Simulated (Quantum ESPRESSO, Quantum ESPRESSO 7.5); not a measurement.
## CsI (caesium chloride type): gap and tunnelling decay against the lattice constant

How does squeezing or stretching CsI (caesium chloride type) change its quality as a tunnel barrier?

Method: plane-wave DFT, PBE, GBRV ultrasoft pseudopotentials, in Quantum ESPRESSO 7.5.

The structure was built from a prototype and need not be the compound's stable phase.

**1. The structure**

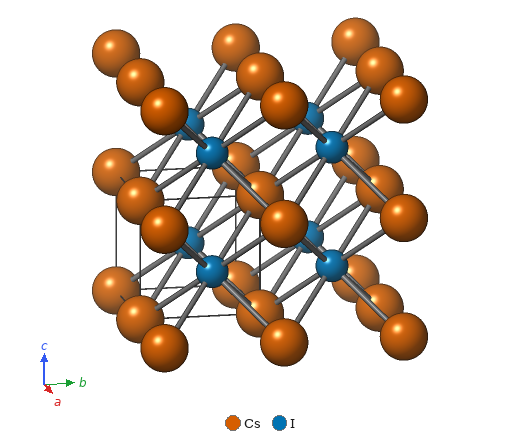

The starting structure, seen from the side, with the c axis up (caesium orange, iodine blue). 2×2×2 cells are drawn. Some periodic images of atoms are drawn too.

**2. Self-consistent run, a = 4.319 Å**

pwcond needs a cell whose third axis lies along the current and stands perpendicular to the other two.

Input file a0.scf.in:

```
&control
  prefix = 'a0.scf'
  outdir = './out'
  pseudo_dir = './pseudo'
  calculation = 'scf'
  tprnfor = .true.
/
&system
  ibrav = 0
  nat = 2
  ntyp = 2
  ecutwfc = 40
  ecutrho = 200
  occupations = 'fixed'
  nbnd = 12
/
&electrons
  conv_thr = 1e-09
  mixing_beta = 0.6
  electron_maxstep = 120
/
ATOMIC_SPECIES
  Cs  132.9055  cs_pbe_v1.uspp.F.UPF
  I   126.9045  i_pbe_v1.uspp.F.UPF
CELL_PARAMETERS angstrom
  4.31900000000000 0.00000000000000 0.00000000000000
  0.00000000000000 4.31900000000000 0.00000000000000
  0.00000000000000 0.00000000000000 4.31900000000000
ATOMIC_POSITIONS crystal
  Cs  0.000000000000 0.000000000000 0.000000000000
  I   0.500000000000 0.500000000000 0.500000000000
K_POINTS automatic
  6 6 6 0 0 0
```

The run is started by

```bash
OMP_NUM_THREADS=1 mpirun -n 2 pw.x -nk 2 -in a0.scf.in > a0.scf.out
```

Log:

```text
Program PWSCF v.7.5 starts
[citation notice left out]

     Parallel version (MPI & OpenMP), running on       2 processor cores
     Number of MPI processes:                 2
     Threads/MPI process:                     1

     MPI processes distributed on     1 nodes
[...]
Current dimensions of program PWSCF are:
     Max number of different atomic species (ntypx) = 10
     Max number of k-points (npk) =  40000
     Max angular momentum in pseudopotentials (lmaxx) =  4
     Message from routine setup:
     using ibrav=0 with symmetry is DISCOURAGED, use correct ibrav instead

     K-points division:     npool     =       2
     Subspace diagonalization in iterative solution of the eigenvalue problem:
     a serial algorithm will be used

     G-vector sticks info
     --------------------
     sticks:   dense  smooth     PW     G-vecs:    dense   smooth      PW
     Sum        1057     853    261                25821    18613    3119

     Using Slab Decomposition

     bravais-lattice index     =            0
     lattice parameter (alat)  =       8.1617  a.u.
     unit-cell volume          =     543.6836 (a.u.)^3
     number of atoms/cell      =            2
     number of atomic types    =            2
     number of electrons       =        16.00
     number of Kohn-Sham states=           12
     kinetic-energy cutoff     =      40.0000  Ry
     charge density cutoff     =     200.0000  Ry
     scf convergence threshold =      1.0E-09
     mixing beta               =       0.6000
     number of iterations used =            8  plain     mixing
     Exchange-correlation= SLA  PW   PBE  PBE
                           (   1   4   3   4   0   0   0)

     celldm(1)=   8.161727  celldm(2)=   0.000000  celldm(3)=   0.000000
     celldm(4)=   0.000000  celldm(5)=   0.000000  celldm(6)=   0.000000

     crystal axes: (cart. coord. in units of alat)
               a(1) = (   1.000000   0.000000   0.000000 )
               a(2) = (   0.000000   1.000000   0.000000 )
               a(3) = (   0.000000   0.000000   1.000000 )

     reciprocal axes: (cart. coord. in units 2 pi/alat)
               b(1) = (  1.000000  0.000000  0.000000 )
               b(2) = (  0.000000  1.000000  0.000000 )
               b(3) = (  0.000000  0.000000  1.000000 )

     PseudoPot. # 1 for Cs read from file:
     ./pseudo/cs_pbe_v1.uspp.F.UPF
     Pseudo is Ultrasoft + core correction, Zval =  9.0
     Generated by new atomic code, or converted to UPF format
     Using radial grid of  905 points,  6 beta functions with:
                l(1) =   0
                l(2) =   0
                l(3) =   1
                l(4) =   1
                l(5) =   2
                l(6) =   2
     Q(r) pseudized with  6 coefficients,  rinner =    1.500   1.500   1.500
                                                       1.500   1.500

     PseudoPot. # 2 for I  read from file:
     ./pseudo/i_pbe_v1.uspp.F.UPF
     Pseudo is Ultrasoft + core correction, Zval =  7.0
     Generated by new atomic code, or converted to UPF format
     Using radial grid of  893 points,  6 beta functions with:
                l(1) =   0
                l(2) =   0
                l(3) =   1
                l(4) =   1
                l(5) =   2
                l(6) =   2
     Q(r) pseudized with  8 coefficients,  rinner =    1.500   1.500   1.500
                                                       1.500   1.500

     atomic species   valence    mass     pseudopotential
     Cs                9.00   132.90550     Cs( 1.00)
     I                 7.00   126.90450     I ( 1.00)

     48 Sym. Ops., with inversion, found

   Cartesian axes

     site n.     atom                  positions (alat units)
         1        Cs     tau(   1) = (   0.0000000   0.0000000   0.0000000  )
         2        I      tau(   2) = (   0.5000000   0.5000000   0.5000000  )

     number of k points=    20
                       cart. coord. in units 2pi/alat
        k(    1) = (   0.0000000   0.0000000   0.0000000), wk =   0.0092593
        k(    2) = (   0.0000000   0.0000000   0.1666667), wk =   0.0555556
        k(    3) = (   0.0000000   0.0000000   0.3333333), wk =   0.0555556
        k(    4) = (   0.0000000   0.0000000  -0.5000000), wk =   0.0277778
        k(    5) = (   0.0000000   0.1666667   0.1666667), wk =   0.1111111
        k(    6) = (   0.0000000   0.1666667   0.3333333), wk =   0.2222222
        k(    7) = (   0.0000000   0.1666667  -0.5000000), wk =   0.1111111
        k(    8) = (   0.0000000   0.3333333   0.3333333), wk =   0.1111111
        k(    9) = (   0.0000000   0.3333333  -0.5000000), wk =   0.1111111
        k(   10) = (   0.0000000  -0.5000000  -0.5000000), wk =   0.0277778
[...]
k(   20) = (  -0.5000000  -0.5000000  -0.5000000), wk =   0.0092593

     Dense  grid:    25821 G-vectors     FFT dimensions: (  40,  40,  40)

     Smooth grid:    18613 G-vectors     FFT dimensions: (  36,  36,  36)

     Estimated max dynamical RAM per process >      61.13 MB

     Estimated total dynamical RAM >     115.95 MB

     Check: negative core charge=   -0.000002

     Initial potential from superposition of free atoms

     starting charge      15.9605, renormalised to      16.0000
     Starting wfcs are   17 randomized atomic wfcs

     total cpu time spent up to now is        1.3 secs

     per-process dynamical memory:    27.0 Mb

     Self-consistent Calculation

     iteration #  1     ecut=    40.00 Ry     beta= 0.60
     Davidson diagonalization with overlap
     ethr =  1.00E-02,  avg # of iterations =  4.1

     Threshold (ethr) on eigenvalues was too large:
     Diagonalizing with lowered threshold

     Davidson diagonalization with overlap
     ethr =  1.62E-04,  avg # of iterations =  3.1

     total cpu time spent up to now is        2.1 secs

     total energy              =    -128.92073381 Ry
     estimated scf accuracy    <       0.02468722 Ry

     iteration #  2     ecut=    40.00 Ry     beta= 0.60
[...]
total energy              =    -128.92731199 Ry
     estimated scf accuracy    <       0.00168967 Ry

     iteration #  3     ecut=    40.00 Ry     beta= 0.60
[...]
total energy              =    -128.92761906 Ry
     estimated scf accuracy    <       0.00019224 Ry

     iteration #  4     ecut=    40.00 Ry     beta= 0.60
[...]
total energy              =    -128.92764868 Ry
     estimated scf accuracy    <       0.00000745 Ry

     iteration #  5     ecut=    40.00 Ry     beta= 0.60
[...]
total energy              =    -128.92765329 Ry
     estimated scf accuracy    <       0.00000017 Ry

     iteration #  6     ecut=    40.00 Ry     beta= 0.60
[...]
total energy              =    -128.92765362 Ry
     estimated scf accuracy    <          1.0E-09 Ry

     iteration #  7     ecut=    40.00 Ry     beta= 0.60
[...]
End of self-consistent calculation

          k = 0.0000 0.0000 0.0000 (  2325 PWs)   bands (ev):

   -15.5624  -6.2875  -2.2347  -2.2347  -2.2347   4.6216   4.6216   4.6216
     8.5386   8.5386   9.2000  12.7904

          k = 0.0000 0.0000 0.1667 (  2325 PWs)   bands (ev):

   -15.5492  -6.3053  -2.2803  -2.2043  -2.2043   3.9912   4.5469   4.5469
     8.7276   9.2320   9.9759  12.6840

          k = 0.0000 0.0000 0.3333 (  2316 PWs)   bands (ev):

   -15.5224  -6.3474  -2.3396  -2.1420  -2.1420   3.0584   4.3929   4.3929
     9.2601  10.7966  11.4195  12.1120

          k = 0.0000 0.0000-0.5000 (  2360 PWs)   bands (ev):

   -15.5089  -6.3716  -2.3531  -2.1099  -2.1099   2.6703   4.3137   4.3137
     9.7599  11.2194  11.9391  12.1897

          k = 0.0000 0.1667 0.1667 (  2335 PWs)   bands (ev):

   -15.5364  -6.3002  -2.3987  -2.1772  -2.1703   3.7952   4.2894   4.5120
     9.1429   9.6952  10.2399  12.0419

          k = 0.0000 0.1667 0.3333 (  2322 PWs)   bands (ev):

   -15.5106  -6.2962  -2.4896  -2.2284  -2.1215   3.2035   4.1604   4.4341
     9.6183  10.5882  11.1581  11.8054

[...]
highest occupied, lowest unoccupied level (ev):     4.6524    8.5386

!    total energy              =    -128.92765362 Ry
     estimated scf accuracy    <          1.0E-10 Ry

     The total energy is the sum of the following terms:
     one-electron contribution =       0.65994565 Ry
     hartree contribution      =       6.80638141 Ry
     xc contribution           =     -78.82128838 Ry
     ewald contribution        =     -57.57269229 Ry

     convergence has been achieved in   7 iterations

     Forces acting on atoms (cartesian axes, Ry/au):

     atom    1 type  1   force =     0.00000000    0.00000000    0.00000000
     atom    2 type  2   force =     0.00000000    0.00000000    0.00000000

     Total force =     0.000000     Total SCF correction =     0.000000

[...]
=------------------------------------------------------------------------------=
   JOB DONE.
=------------------------------------------------------------------------------=
```

Elapsed: 5.5 s, on 2 MPI ranks of Intel Xeon Platinum 8559C (Emerald Rapids), shared host; peak memory 0.15 GiB; 11 s of CPU time.

Numbers from this step:

* free energy: -1754.1501 eV
* valence top, on the run's zero: 4.652 eV
* conduction bottom, on the run's zero: 8.539 eV
* gap by band count: 3.886 eV

[end of part 1 of 4]

[Logs are printed without paths, hosts, clocks, repeated set-up lines and the standing remarks that a program may print on its own settings, such as how far it seeks lower states.]

[Hosts, paths, dates, database ids (printed as entryN), source tags and the programs' standing remarks are cut or masked in the printed files.]

[Maps of the electrostatic potential energy from the unnamed code leave out the sawtooth potential of an applied field or a dipole correction, so their vacuum need not be flat; planar profiles and work functions include it.]
